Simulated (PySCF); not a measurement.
# RhBr3: ligand-field states

Aim: compute the ligand-field states of RhBr3.

Programs: PySCF 2.14.0, with routines of our own; each step states its level. All values are computed. Atoms count from 0.

## 1. The starting structure

4 atoms, charge 0, states of the metal's open shell are computed; geometry from: model geometry, bond lengths from ionic radii.

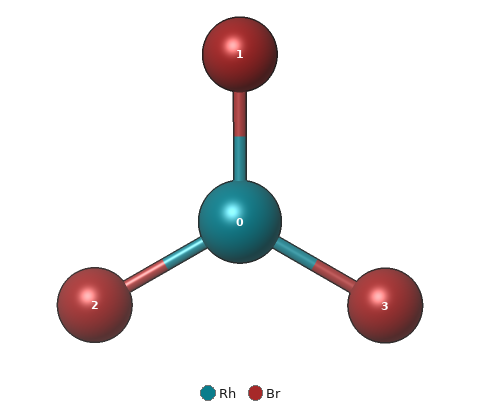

The starting geometry (rhodium blue, bromine red); sticks join atoms by distance alone.

## 2. Ligand-field states: state-averaged CASSCF

Job settings and geometry (Å):

```
{"job": {"kind": "lf", "basis": {"metal": "x2c-TZVPall", "ligand": "x2c-SVPall"}, "nevpt": true}, "charge": 0, "metal": "Rh", "open_shell": "d6"}
Rh     0.000000     0.000000     0.000000
Br     2.345000     0.000000     0.000000
Br    -1.172500     2.030830     0.000000
Br    -1.172500    -2.030830     0.000000
```

With the program's defaults for keys left out, this is: state-averaged CASSCF of the metal d shell, SC-NEVPT2 on the averaged canonical orbitals, state-interaction spin-orbit coupling.

Run with:

```
$ OMP_NUM_THREADS=1 python lf_run.py task.json out
```

One launch serves the whole session: the jobs run in the order shown.

Output:

```text
basis functions 159, electrons 150, active (6e, 5o)
stage 1: DIIS on the effective Fock matrix, level shift 0.30
cycle   1  E = -12592.1213580103  dE = -1.259e+04  max|g| = 1.087e+00
cycle   2  E = -12591.9103607703  dE =  2.110e-01  max|g| = 8.145e-01
cycle   3  E = -12592.7688856653  dE = -8.585e-01  max|g| = 6.942e-01
cycle   4  E = -12592.8660020686  dE = -9.712e-02  max|g| = 3.149e-01
cycle   5  E = -12592.8356564994  dE =  3.035e-02  max|g| = 3.174e-01
cycle   6  E = -12592.8821808101  dE = -4.652e-02  max|g| = 2.194e-01
cycle   7  E = -12592.9463379335  dE = -6.416e-02  max|g| = 7.296e-02
cycle   8  E = -12592.9707605800  dE = -2.442e-02  max|g| = 5.827e-02
cycle   9  E = -12592.9846980635  dE = -1.394e-02  max|g| = 1.837e-01
cycle  10  E = -12592.9705863954  dE =  1.411e-02  max|g| = 3.204e-01
cycle  11  E = -12593.0283256449  dE = -5.774e-02  max|g| = 3.128e-01
cycle  12  E = -12593.0744849287  dE = -4.616e-02  max|g| = 2.711e-01
cycle  13  E = -12593.1010142973  dE = -2.653e-02  max|g| = 2.320e-01
cycle  14  E = -12593.1132320874  dE = -1.222e-02  max|g| = 2.064e-01
cycle  15  E = -12593.1208935926  dE = -7.662e-03  max|g| = 1.932e-01
stage 2: quasi-Newton rotations from the point of smallest gradient
cycle  17  E = -12592.9974782399  dE = -2.672e-02  max|g| = 8.208e-02
cycle  18  E = -12593.0434969212  dE = -4.602e-02  max|g| = 1.167e-01
cycle  19  E = -12593.1015265192  dE = -5.803e-02  max|g| = 1.518e-01
cycle  21  E = -12593.1133531679  dE = -1.183e-02  max|g| = 2.158e-01
cycle  22  E = -12593.1648145001  dE = -5.146e-02  max|g| = 3.562e-02
cycle  23  E = -12593.1711903313  dE = -6.376e-03  max|g| = 3.513e-02
cycle  24  E = -12593.1718664016  dE = -6.761e-04  max|g| = 4.830e-03
cycle  25  E = -12593.1719257079  dE = -5.931e-05  max|g| = 1.860e-03
cycle  26  E = -12593.1719298205  dE = -4.113e-06  max|g| = 7.087e-04
cycle  27  E = -12593.1719301553  dE = -3.348e-07  max|g| = 2.188e-04
cycle  28  E = -12593.1719301865  dE = -3.120e-08  max|g| = 1.099e-04
cycle  29  E = -12593.1719301903  dE = -3.760e-09  max|g| = 3.978e-05
cycle  30  E = -12593.1719301908  dE = -5.784e-10  max|g| = 1.583e-05
cycle  31  E = -12593.1719301909  dE = -8.549e-11  max|g| = 9.494e-06
converged average energy = -12593.1719301909

 mult deg   label        CASSCF/cm-1   NEVPT2/cm-1
   5   1   5A1'                0.0           0.0
   3   1   3A2''            7315.1        4275.2
   3   2   3E''             7842.6        4578.0
   3   1   3A1''            7474.1        5392.8
   1   1   1A1'            12889.1        5851.0
   3   2   3E'              3633.1        6573.9
   5   2   5E''              545.1        7595.1
   1   1   1A2''           14975.4        8011.6
   1   1   1A1''           15287.7        8226.7
   3   2   3E'             11136.1        9556.9
   3   1   3A1'            14119.5       12268.1
   3   1   3A2'            13734.0       12276.8
   1   2   1E'             11601.3       12414.5
   1   2   1E''            14844.2       12466.9
   3   2   3E'             15195.1       13502.1
   1   1   1A2'            17878.4       14815.2
   1   1   1A1'            17743.1       15049.2
   3   2   3E''            10873.8       15796.5
   1   1   1A1'            20701.2       15946.0
   3   1   3A1''           15875.5       16040.5
   3   1   3A2''           14785.4       16906.9
   3   2   3E''            13118.2       17570.3
   1   2   1E'             20709.8       18560.0
   3   2   3E''            15061.9       20008.4
   3   2   3E''            20026.0       20066.2
   5   2   5E'             12134.2       20464.7
   1   2   1E'             23124.4       21043.2
   1   2   1E''            18050.5       22495.9
   3   1   3A2'            16204.8       22866.9
   1   1   1A1''           19820.3       23563.1
   1   1   1A2''           19423.3       24056.7
   1   2   1E''            22573.7       24778.0
   1   2   1E''            24924.9       25254.3
   3   1   3A2'            21896.0       25782.5
   1   2   1E'             20057.1       25853.8
   3   2   3E''            25504.5       26412.9
   3   1   3A2''           25674.3       27265.7
   3   1   3A1''           26380.1       27961.4
   1   1   1A1'            23838.4       28646.3
   1   2   1E'             26590.0       28958.5
   1   1   1A1''           30351.9       29615.6
   1   1   1A2''           29793.7       29755.6
   3   2   3E'             26364.7       31612.5
   3   2   3E'             27494.9       32276.5
   3   2   3E'             27905.5       32567.3
   1   1   1A1'            33148.5       33755.2
   3   1   3A1'            30620.3       34361.4
   3   1   3A2'            37710.2       34920.2
   1   2   1E''            36275.6       35339.2
   1   2   1E'             34832.3       36865.8
   1   1   1A1'            40347.3       37644.1
   1   2   1E'             42158.1       39377.7
   1   1   1A2'            38665.1       40243.5
   3   2   3E'             41114.4       40488.5
   3   1   3A1''           38908.2       43611.9
   3   1   3A2''           39562.7       44476.2
   3   2   3E''            41676.7       46575.1
   1   2   1E'             48319.9       46586.9
   1   1   1A1'            52917.9       47697.1
   1   2   1E''            46499.0       48580.8

spin-orbit levels / cm-1
      0.00  x1  5A1' 0.95
     16.70  x2  5A1' 0.95
     23.70  x2  5A1' 0.95 3E'' 0.03
   3479.15  x1  3E'' 0.77 1A1' 0.19 5A1' 0.03
   4059.16  x1  3A2'' 0.87 3E' 0.10
   4134.90  x2  3A2'' 0.74 3E' 0.14 3A1'' 0.06
   4146.83  x1  3E'' 1.00
   4515.78  x2  3E'' 0.77 3E' 0.19
   4925.54  x1  3A1'' 0.72 3E' 0.20 5E'' 0.04
   5138.31  x2  3A1'' 0.37 3E'' 0.26 3A2'' 0.20
   5617.44  x1  3E'' 0.52 3A1'' 0.44
   5617.45  x1  3E'' 0.52 3A1'' 0.44
   6225.95  x1  5E'' 0.39 3E' 0.37 1A1'' 0.15
   6368.52  x1  5E'' 0.37 3E' 0.27 1A2'' 0.17
   6629.21  x2  3E' 0.71 3E'' 0.19 5E'' 0.08
   6803.15  x1  1A1' 0.80 3E'' 0.19
   7018.09  x2  5E'' 0.50 3E' 0.28 3E'' 0.09
   7698.03  x1  5E'' 0.46 1A2'' 0.39 3E' 0.10
   7707.55  x1  5E'' 0.49 1A1'' 0.34 3E' 0.11
   7942.70  x2  5E'' 0.89 3E' 0.08
   8043.28  x1  5E'' 0.98
   8113.09  x1  5E'' 0.97
   8157.04  x2  5E'' 0.45 3E' 0.43 3E'' 0.04
   8277.34  x2  5E'' 0.97
   8744.94  x1  3E' 0.39 1A2'' 0.24 3E' 0.22
   8747.06  x1  3E' 0.37 3E' 0.27 1A1'' 0.24
   9733.17  x2  3E' 0.98
   9881.96  x2  3E' 0.95
  10422.07  x1  3E' 0.69 1A2'' 0.18 3A1'' 0.07
  10537.21  x1  3E' 0.65 1A1'' 0.25 3E' 0.04
```

Wall time 29 s (1 thread of Arm Neoverse V1, shared host); peak memory 0.45 GiB.

Warnings kept with the result: strongly covalent, metal-shell active space is small for this complex.

Key values:

```tsv
quantity	value
spin-orbit constant ζ	806 cm⁻¹
```

Powder susceptibility:

```tsv
T (K)	χT (cm³ K/mol)	μ(eff)
2	0.548	2.09
5	1.361	3.30
10	2.374	4.36
20	2.990	4.89
30	3.111	4.99
50	3.164	5.03
75	3.178	5.04
100	3.182	5.04
150	3.187	5.05
200	3.190	5.05
250	3.194	5.05
300	3.198	5.06
```

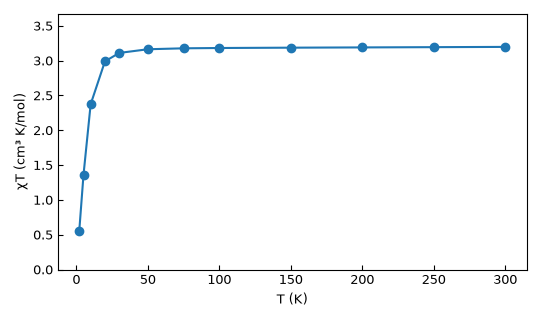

χT against temperature.

The fields below are evaluated on a grid from the run's orbitals.

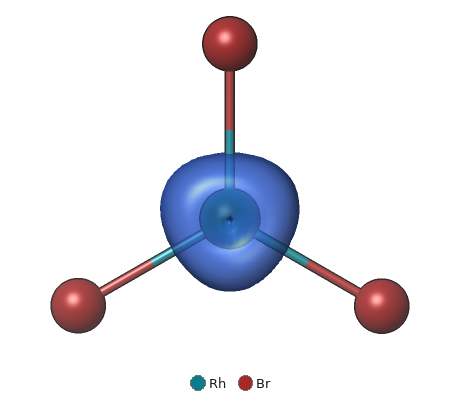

Spin density at ±0.2 e/Å³ (alpha excess blue, beta excess red).

In these pictures sticks join atoms by distance alone, so bonds to metals can be missing or extra.

## 3. Ligand-field states: state-averaged CASSCF (pyramidal angle at 95°)

Job settings and geometry (Å):

```
{"job": {"kind": "lf", "basis": {"metal": "x2c-TZVPall", "ligand": "x2c-SVPall"}, "nevpt": true, "reuse": true}, "charge": 0, "metal": "Rh", "open_shell": "d6"}
Rh     0.000000     0.000000     0.000000
Br     2.336077     0.000000    -0.204380
Br    -1.168038     2.023102    -0.204380
Br    -1.168038    -2.023102    -0.204380
```

Method: state-averaged CASSCF of the metal d shell, SC-NEVPT2 on the averaged canonical orbitals, state-interaction spin-orbit coupling.

Output:

```text
basis functions 159, electrons 150, active (6e, 5o)
start from the orbitals of the previous structure
stage 1: DIIS on the effective Fock matrix, level shift 0.30
cycle   1  E = -12592.4335088689  dE = -1.259e+04  max|g| = 5.376e+00
cycle   2  E = -12593.1009418609  dE = -6.674e-01  max|g| = 2.584e-01
cycle   3  E = -12593.1578919135  dE = -5.695e-02  max|g| = 1.103e-01
cycle   4  E = -12593.1645884908  dE = -6.697e-03  max|g| = 6.174e-02
cycle   5  E = -12593.1692805772  dE = -4.692e-03  max|g| = 2.007e-02
cycle   6  E = -12593.1706284237  dE = -1.348e-03  max|g| = 1.870e-02
cycle   7  E = -12593.1706567065  dE = -2.828e-05  max|g| = 1.778e-02
cycle   8  E = -12593.1710997717  dE = -4.431e-04  max|g| = 7.444e-03
cycle   9  E = -12593.1712197462  dE = -1.200e-04  max|g| = 3.599e-03
cycle  10  E = -12593.1712519303  dE = -3.218e-05  max|g| = 2.000e-03
cycle  11  E = -12593.1712607538  dE = -8.823e-06  max|g| = 1.290e-03
cycle  12  E = -12593.1712626955  dE = -1.942e-06  max|g| = 7.356e-04
cycle  13  E = -12593.1712635593  dE = -8.638e-07  max|g| = 4.700e-04
cycle  14  E = -12593.1712642884  dE = -7.291e-07  max|g| = 3.791e-04
cycle  15  E = -12593.1712641230  dE =  1.653e-07  max|g| = 4.910e-04
cycle  16  E = -12593.1712634155  dE =  7.076e-07  max|g| = 7.155e-04
cycle  17  E = -12593.1712613149  dE =  2.101e-06  max|g| = 1.157e-03
cycle  18  E = -12593.1712542262  dE =  7.089e-06  max|g| = 2.031e-03
cycle  19  E = -12593.1712289300  dE =  2.530e-05  max|g| = 3.758e-03
cycle  20  E = -12593.1711400801  dE =  8.885e-05  max|g| = 7.012e-03
cycle  21  E = -12593.1708337265  dE =  3.064e-04  max|g| = 1.300e-02
cycle  22  E = -12593.1697455461  dE =  1.088e-03  max|g| = 2.426e-02
cycle  23  E = -12593.1660279899  dE =  3.718e-03  max|g| = 4.476e-02
cycle  24  E = -12593.1549785634  dE =  1.105e-02  max|g| = 7.869e-02
stage 2: quasi-Newton rotations from the point of smallest gradient
cycle  26  E = -12593.1712645831  dE = -2.948e-07  max|g| = 8.091e-04
cycle  27  E = -12593.1712653777  dE = -7.946e-07  max|g| = 1.422e-04
cycle  28  E = -12593.1712654232  dE = -4.545e-08  max|g| = 2.900e-05
cycle  29  E = -12593.1712654252  dE = -1.961e-09  max|g| = 9.497e-06
converged average energy = -12593.1712654252

 mult deg   label        CASSCF/cm-1   NEVPT2/cm-1
   5   1   5A1                 0.0           0.0
   1   1   1A1             11408.8        3659.6
   3   1   3A1              7363.9        4171.8
   3   2   3E               7715.0        4321.0
   3   1   3A2              7343.4        4829.5
   3   2   3E               3644.8        6240.4
   5   2   5E                637.0        7430.5
   1   1   1A2             14630.0        7926.9
   1   1   1A1             15297.6        9695.9
   3   2   3E              11211.3       10467.9
   1   2   1E              14667.8       11929.5
   1   2   1E              11395.9       12112.8
   3   1   3A1             14007.5       12350.9
   3   1   3A2             13460.8       12509.3
   3   2   3E              15223.8       13896.8
   3   2   3E              11115.5       15014.6
   1   1   1A1             18811.4       15399.1
   1   1   1A2             18518.0       15535.8
   1   1   1A1             20683.5       16113.0
   3   1   3A1             14885.6       16637.2
   3   2   3E              13356.1       17411.6
   3   1   3A2             16890.7       18028.5
   1   2   1E              20630.4       19022.2
   3   2   3E              15113.2       19472.5
   3   2   3E              20058.8       19944.1
   5   2   5E              12112.0       20203.1
   3   1   3A2             15755.8       20688.3
   1   2   1E              23442.1       21858.1
   1   2   1E              18280.8       22027.5
   1   1   1A2             19973.9       22980.1
   1   1   1A1             19493.5       23558.3
   1   2   1E              22851.9       24001.6
   1   2   1E              24998.7       25016.0
   3   1   3A2             21920.8       25642.5
   1   2   1E              20121.2       25738.4
   3   2   3E              25372.0       26508.6
   3   1   3A1             25690.4       27211.6
   3   1   3A2             26261.9       27692.6
   1   1   1A1             23875.0       28267.5
   1   2   1E              26681.0       28953.6
   1   1   1A2             30210.5       29453.6
   1   1   1A1             29930.4       29929.0
   3   2   3E              26428.8       31167.5
   3   2   3E              27487.3       32078.9
   3   2   3E              27896.5       32274.7
   1   1   1A1             33292.6       33785.8
   3   1   3A1             30542.0       34100.3
   3   1   3A2             37594.0       35130.5
   1   2   1E              36314.9       35442.1
   1   2   1E              34719.6       36230.5
   1   1   1A1             40248.3       37340.2
   1   2   1E              42097.5       39249.7
   1   1   1A2             38525.0       39915.0
   3   2   3E              41020.8       40406.9
   3   1   3A2             38884.0       42788.5
   3   1   3A1             39467.1       43894.3
   3   2   3E              41579.4       45794.8
   1   2   1E              48197.8       46308.4
   1   1   1A1             52686.7       47352.4
   1   2   1E              46380.2       47969.6

spin-orbit levels / cm-1
      0.00  x1  5A1 0.94 3E 0.03
     22.23  x2  5A1 0.95
     29.72  x2  5A1 0.95 3E 0.04
   2729.80  x1  1A1 0.51 3E 0.44 5A1 0.03
   3897.92  x1  3E 0.47 3A1 0.46 3E 0.05
   3973.16  x2  3A1 0.63 3E 0.18 3A2 0.11
   4060.27  x1  3E 0.52 3A1 0.39 3E 0.07
   4267.06  x2  3E 0.74 3E 0.19
   4436.61  x1  3A2 0.71 3E 0.13 3E 0.08
   4840.19  x2  3A2 0.45 3A1 0.30 3E 0.14
   5053.98  x1  3E 0.41 1A1 0.38 3E 0.12
   5205.44  x2  3E 0.63 3A2 0.30
   6037.37  x1  3E 0.40 5E 0.34 1A2 0.15
   6318.08  x2  3E 0.70 3E 0.20 5E 0.08
   6487.03  x1  5E 0.50 3E 0.23 3A2 0.17
   6751.89  x2  5E 0.40 3E 0.37 3E 0.10
   7545.61  x1  5E 0.57 1A2 0.29 3E 0.11
   7780.36  x2  5E 0.87 3E 0.10
   7845.53  x1  5E 0.78 3E 0.16
   7886.43  x1  5E 0.94 1A2 0.03
   7980.00  x2  5E 0.59 3E 0.33
   8098.46  x2  5E 0.96
   8117.46  x1  5E 0.61 3E 0.29 1A1 0.03
   8677.77  x1  1A2 0.40 3E 0.36 3E 0.10
   9886.07  x1  1A1 0.71 3E 0.20 3E 0.04
  10658.45  x2  3E 0.93
  10717.06  x2  3E 0.92
  10800.92  x1  3E 0.73 1A1 0.17 1A1 0.03
  11035.34  x1  3E 0.83 1A2 0.11
  11480.74  x2  1E 0.37 3A1 0.28 3A2 0.18
```

It took 22 s on 1 thread of Arm Neoverse V1, shared host; peak memory 0.47 GiB.

Warnings kept with the result: strongly covalent, metal-shell active space is small for this complex.

From this job:

```tsv
quantity	value
spin-orbit constant ζ	804 cm⁻¹
```

Powder susceptibility:

```tsv
T (K)	χT (cm³ K/mol)	μ(eff)
2	0.409	1.81
20	2.810	4.74
100	3.168	5.03
300	3.189	5.05
```

## 4. Ligand-field states: state-averaged CASSCF (pyramidal angle at 100°)

Job settings and geometry (Å):

```
{"job": {"kind": "lf", "basis": {"metal": "x2c-TZVPall", "ligand": "x2c-SVPall"}, "nevpt": true, "reuse": true}, "charge": 0, "metal": "Rh", "open_shell": "d6"}
Rh     0.000000     0.000000     0.000000
Br     2.309374     0.000000    -0.407205
Br    -1.154687     1.999977    -0.407205
Br    -1.154687    -1.999977    -0.407205
```

With the program's defaults for keys left out, this is: state-averaged CASSCF of the metal d shell, SC-NEVPT2 on the averaged canonical orbitals, state-interaction spin-orbit coupling.

Output:

```text
basis functions 159, electrons 150, active (6e, 5o)
start from the orbitals of the previous structure
stage 1: DIIS on the effective Fock matrix, level shift 0.30
cycle   1  E = -12592.4396069243  dE = -1.259e+04  max|g| = 5.358e+00
cycle   2  E = -12593.0995386503  dE = -6.599e-01  max|g| = 2.569e-01
cycle   3  E = -12593.1557690877  dE = -5.623e-02  max|g| = 9.465e-02
cycle   4  E = -12593.1616472753  dE = -5.878e-03  max|g| = 6.737e-02
cycle   5  E = -12593.1666813690  dE = -5.034e-03  max|g| = 2.295e-02
cycle   6  E = -12593.1684660910  dE = -1.785e-03  max|g| = 1.946e-02
cycle   7  E = -12593.1684110180  dE =  5.507e-05  max|g| = 1.962e-02
cycle   8  E = -12593.1688940644  dE = -4.830e-04  max|g| = 9.496e-03
cycle   9  E = -12593.1690647897  dE = -1.707e-04  max|g| = 4.495e-03
cycle  10  E = -12593.1691164293  dE = -5.164e-05  max|g| = 2.587e-03
cycle  11  E = -12593.1691309244  dE = -1.450e-05  max|g| = 1.585e-03
cycle  12  E = -12593.1691378399  dE = -6.915e-06  max|g| = 8.329e-04
cycle  13  E = -12593.1691389911  dE = -1.151e-06  max|g| = 6.992e-04
cycle  14  E = -12593.1691396619  dE = -6.707e-07  max|g| = 5.546e-04
cycle  15  E = -12593.1691397255  dE = -6.368e-08  max|g| = 6.410e-04
cycle  16  E = -12593.1691396676  dE =  5.795e-08  max|g| = 7.156e-04
cycle  17  E = -12593.1691401702  dE = -5.026e-07  max|g| = 6.371e-04
cycle  18  E = -12593.1691395524  dE =  6.178e-07  max|g| = 8.334e-04
cycle  19  E = -12593.1691379485  dE =  1.604e-06  max|g| = 1.169e-03
cycle  20  E = -12593.1691319395  dE =  6.009e-06  max|g| = 1.961e-03
cycle  21  E = -12593.1691140011  dE =  1.794e-05  max|g| = 3.349e-03
cycle  22  E = -12593.1690550156  dE =  5.899e-05  max|g| = 5.965e-03
cycle  23  E = -12593.1688688295  dE =  1.862e-04  max|g| = 1.057e-02
cycle  24  E = -12593.1682882154  dE =  5.806e-04  max|g| = 1.857e-02
cycle  25  E = -12593.1665084546  dE =  1.780e-03  max|g| = 2.894e-02
cycle  26  E = -12593.1613852255  dE =  5.123e-03  max|g| = 5.427e-02
stage 2: quasi-Newton rotations from the point of smallest gradient
cycle  29  E = -12593.1691404810  dE = -8.191e-07  max|g| = 3.650e-04
cycle  30  E = -12593.1691411730  dE = -6.920e-07  max|g| = 1.526e-04
cycle  31  E = -12593.1691412580  dE = -8.494e-08  max|g| = 4.958e-05
cycle  32  E = -12593.1691412648  dE = -6.787e-09  max|g| = 1.488e-05
cycle  33  E = -12593.1691412658  dE = -1.024e-09  max|g| = 6.616e-06
converged average energy = -12593.1691412658

 mult deg   label        CASSCF/cm-1   NEVPT2/cm-1
   5   1   5A1                 0.0           0.0
   1   1   1A1              8983.2         372.4
   3   1   3A2              6930.6        3415.9
   3   2   3E               7369.3        3709.1
   3   1   3A1              7484.8        3879.5
   3   2   3E               3664.2        5288.4
   1   1   1A2             13372.0        6870.0
   5   2   5E                883.3        6966.8
   3   2   3E              11373.8       10225.9
   1   1   1A1             15499.4       10617.7
   1   2   1E              14197.0       10820.3
   1   2   1E              10897.4       11053.5
   3   1   3A1             13734.2       12049.2
   3   1   3A2             13016.5       13011.1
   3   2   3E              11743.0       15186.6
   3   2   3E              15372.7       15781.2
   3   1   3A1             15091.5       16366.5
   1   1   1A1             20085.5       16734.2
   3   1   3A2             18054.7       16743.7
   3   2   3E              14008.0       17024.9
   3   2   3E              15205.4       17343.1
   1   1   1A1             21298.3       17546.5
   1   1   1A2             19669.0       18644.0
   5   2   5E              12055.2       19457.6
   3   2   3E              20143.3       19624.8
   1   1   1A2             20443.3       20392.8
   1   2   1E              20628.2       20852.5
   1   2   1E              18688.8       20933.0
   1   1   1A1             19448.7       21130.4
   3   1   3A2             15850.3       21406.3
   1   2   1E              20208.7       23429.6
   1   2   1E              23388.4       23439.9
   1   2   1E              25247.0       23828.6
   1   2   1E              24363.4       24059.1
   3   1   3A2             22010.9       25219.9
   3   2   3E              25070.2       26345.7
   3   1   3A2             25957.6       26924.1
   3   1   3A1             25747.7       27053.2
   1   1   1A1             24016.4       27756.3
   1   2   1E              27069.2       28899.1
   1   1   1A2             29817.8       29017.3
   3   2   3E              26521.3       30245.1
   1   1   1A1             30529.8       30352.1
   3   2   3E              27939.1       31457.2
   3   2   3E              27442.5       31552.4
   3   1   3A1             30317.7       33355.7
   1   1   1A1             33612.7       33872.6
   1   2   1E              34360.0       34695.7
   3   1   3A2             37264.6       35245.5
   1   2   1E              36418.6       35395.6
   1   1   1A1             40050.0       36503.0
   1   2   1E              41925.9       38919.5
   1   1   1A2             38117.6       38964.2
   3   2   3E              40746.2       40271.0
   3   1   3A2             38823.6       40943.0
   3   1   3A1             39221.3       42285.7
   3   2   3E              41333.4       43521.7
   1   2   1E              47848.7       45459.2
   1   2   1E              46088.3       46314.9
   1   1   1A1             52054.2       46403.4

spin-orbit levels / cm-1
      0.00  x1  5A1 0.58 1A1 0.28 3E 0.08
    190.54  x2  5A1 0.93 3E 0.03
    220.05  x2  5A1 0.94 3E 0.05
    558.73  x1  1A1 0.60 5A1 0.36
   3429.12  x2  3A2 0.52 3E 0.21 3A1 0.18
   3467.60  x1  3A2 0.73 3E 0.14 3E 0.09
   3642.02  x1  3E 0.53 3A1 0.39 3E 0.07
   3805.03  x2  3E 0.66 3E 0.19 3A1 0.09
   3952.16  x1  3E 0.46 3A1 0.37 3E 0.14
   4170.00  x1  3E 0.78 1A1 0.09 3A2 0.04
   4227.51  x2  3A2 0.36 3A1 0.36 3E 0.16
   4578.33  x2  3E 0.64 3A1 0.27 3E 0.03
   5555.15  x1  3E 0.42 1A2 0.19 5E 0.19
   5669.30  x2  3E 0.67 3E 0.24 5E 0.06
   5893.43  x1  3E 0.46 5E 0.35 3A2 0.14
   6146.92  x2  3E 0.50 5E 0.23 3E 0.12
   7150.37  x1  5E 0.60 1A2 0.36
   7457.95  x1  5E 0.82 3E 0.15
   7522.39  x2  5E 0.88 3E 0.09
   7565.18  x1  5E 0.86 1A2 0.09
   7692.24  x2  5E 0.81 3E 0.15
   7783.09  x2  5E 0.93 3E 0.04
   7858.58  x1  5E 0.77 3E 0.18
   8056.25  x1  3E 0.34 5E 0.29 1A2 0.29
  10420.17  x1  3E 0.73 1A1 0.23
  10455.34  x2  3E 0.64 1E 0.17 1E 0.07
  10669.03  x2  3E 0.89 1E 0.03
  10841.86  x1  3E 0.89 1A2 0.06
  11222.02  x2  1E 0.49 3E 0.29 3A1 0.12
  11274.63  x1  1A1 0.70 3E 0.23
```

It took 24 s on 1 thread of Arm Neoverse V1, shared host; peak memory 0.47 GiB.

Warnings kept with the result: strongly covalent, metal-shell active space is small for this complex; spin Hamiltonian not valid, low-lying orbital states.

In short:

```tsv
quantity	value
spin-orbit constant ζ	799 cm⁻¹
```

Powder susceptibility:

```tsv
T (K)	χT (cm³ K/mol)	μ(eff)
2	0.032	0.50
20	0.318	1.59
100	1.624	3.60
300	2.608	4.57
```

(Continued in part 2 of 2.)
